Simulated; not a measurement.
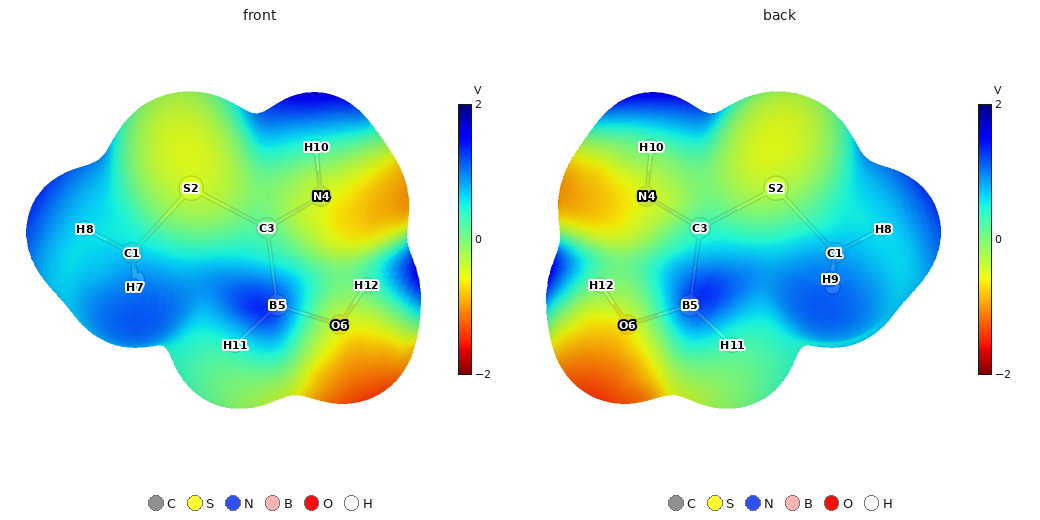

The picture shows: C₂H₆BNOS (SMILES CSC(=N)BO). The electrostatic potential painted on the density surface at 0.002 e/bohr³, seen from the front and from behind; the colour scale runs from red (negative) to blue (positive).

Geometry: PBE0-D4/def2-TZVP.

Theory: RKS PBE0-D4/def2-TZVPP.

The calculation's input:

```
crystal:
  periodic: [false, false, false]
  atoms:
    - {symbol: C, position_ang: [0.382244, -2.008483, -0.387992]}
    - {symbol: S, position_ang: [-0.118399, -1.174302, 1.126928]}
    - {symbol: C, position_ang: [-0.239406, 0.514549, 0.688105]}
    - {symbol: N, position_ang: [-0.576095, 1.410608, 1.533621]}
    - {symbol: B, position_ang: [0.048896, 1.105422, -0.773168]}
    - {symbol: O, position_ang: [-0.106758, 2.427438, -0.873384]}
    - {symbol: H, position_ang: [1.352758, -1.659951, -0.736400]}
    - {symbol: H, position_ang: [0.460518, -3.062702, -0.120503]}
    - {symbol: H, position_ang: [-0.363905, -1.898035, -1.172732]}
    - {symbol: H, position_ang: [-0.765788, 1.060275, 2.472632]}
    - {symbol: H, position_ang: [0.376947, 0.476341, -1.732311]}
    - {symbol: H, position_ang: [-0.374011, 2.753740, 0.009203]}
basis:
  gaussian: {orbitals: def2-TZVPP}
hamiltonian: {xc: pbe0, dispersion: d4}
output: {orbitals: {seedname: orbitals}}
```

Command:

```sh
dft run in.yaml --threads 4 --pin off --events-out ev --progress --plain --max-ram 10444MiB
```

Q: Which sites attract a positive test charge, and which a negative one?

A: A positive charge is drawn to the negative regions and a negative charge to the positive ones. The most negative region (about −1.4 V) lies over O6, the most positive (about +1.6 V) over H10 and H12. O6 is a likely acceptor of a hydrogen bond.

Cost: a run of the PBE0-D4/def2-TZVPP single point behind this (12 atoms in its input) took 3.2 s of wall time on 4 threads of Intel Xeon Platinum 8375C. The host was shared, so the time is rough. The program was a development build.
